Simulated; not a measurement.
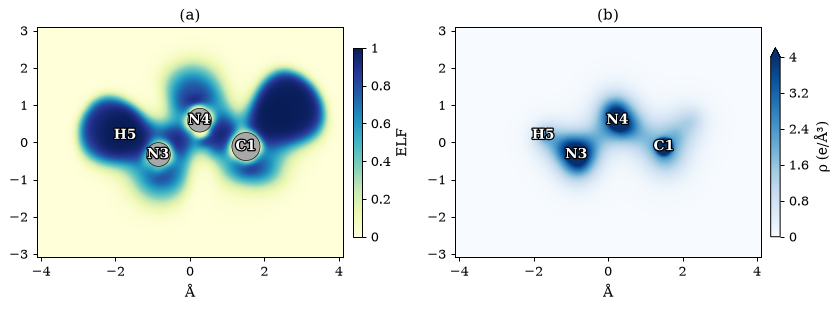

Figure 1: CH₆FN₂ (SMILES [NH3+]NCF) (charge +1). (a) ELF; (b) electron density on the plane of atoms N4, N3 and H5. Grey discs cover the atomic cores in the ELF map.

Geometry: B3LYP-D3(BJ)/def2-SVP.

Theory: isolated molecule in a Gaussian basis; Kohn-Sham density functional theory, functional PBE0.

```yaml
atoms:
  - { symbol: C, position_ang: [-0.9756, 0.2175, 1.1070] }
  - { symbol: F, position_ang: [-0.0740, 1.0744, 1.6990] }
  - { symbol: N, position_ang: [0.6334, -0.1063, -0.5969] }
  - { symbol: N, position_ang: [-0.2747, -0.7576, 0.3104] }
  - { symbol: H, position_ang: [1.2252, -0.8062, -1.0701] }
  - { symbol: H, position_ang: [1.2402, 0.5993, -0.1322] }
  - { symbol: H, position_ang: [0.0924, 0.3746, -1.3351] }
  - { symbol: H, position_ang: [0.2804, -1.3953, 0.8875] }
  - { symbol: H, position_ang: [-1.5444, -0.3350, 1.8696] }
  - { symbol: H, position_ang: [-1.6587, 0.8083, 0.4745] }
```

What does the map show?

- The plane passes through C, N and H nuclei.
- N–N (1.44 Å): ρ at the midpoint is about 2 e/Å³; the ELF peaks at about 0.90 between the atoms, as expected for a shared electron pair.
- C–N (1.44 Å): ρ at the midpoint is about 2 e/Å³; the ELF peaks at about 0.95 between the atoms; localised, covalent bonding.
- N–H (1.03 Å): ρ at the midpoint is about 3 e/Å³; the ELF climbs to about 1 towards the hydrogen, as it does in any bond to H: an ordinary covalent bond to hydrogen.

Cost: the run behind this (10 atoms in its input) needed 4.8 s on 2 threads of Arm Neoverse V1. The command was `dft run input.yaml --threads 2 --pin off --max-ram 4350MiB --events-out events.jsonl --progress --plain --runs-dir runs`. The host was shared, so the time is rough. The program was a development build.
